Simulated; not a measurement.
# How bonds meet in amorphous 50ZnO–25In₂O₃–25Ga₂O₃ (mol %)

Amorphous 50ZnO–25In₂O₃–25Ga₂O₃ (mol %) at 5.69 g/cm³. 84 atoms were held at 2600 K for 0.7 ps with the machine-learned potential MACE-MP-0b2 and cooled to 300 K within 2.7 ps, a quench that leaves the atoms little time to order. After that cell and atoms were relaxed with PBE.

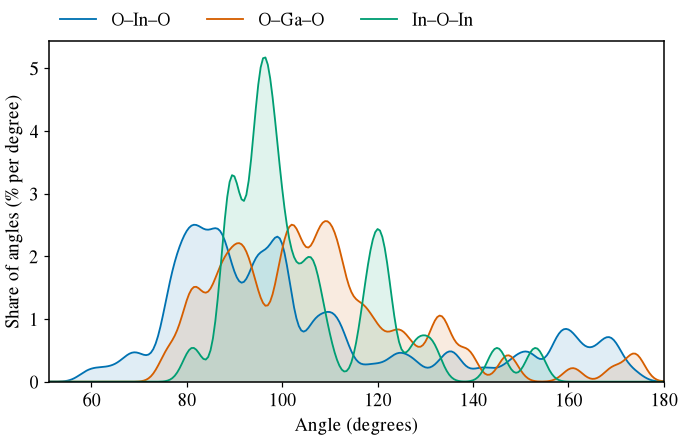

The O–In–O angles average 104.7° with a standard deviation of 28.8°; 8 of the 12 In atoms have six neighbours and 4 five, counted to 3.1 Å. The O–Ga–O angles average 107.8° with a standard deviation of 21.2°; 7 of the 12 Ga atoms have four neighbours and 5 five, counted to 2.4 Å. The In–O–In angles average 104.8° with a standard deviation of 16.1°. The curves are smoothed by 2°.

Values given without a source come from calculations.

The run (cell relaxation, PBE, ZnInGaO4, 84 atoms, k-mesh 1×1×1, cutoff 420 eV) took 7.6 min on 4 threads of Intel Xeon at 2.60GHz (Ice Lake), shared host.
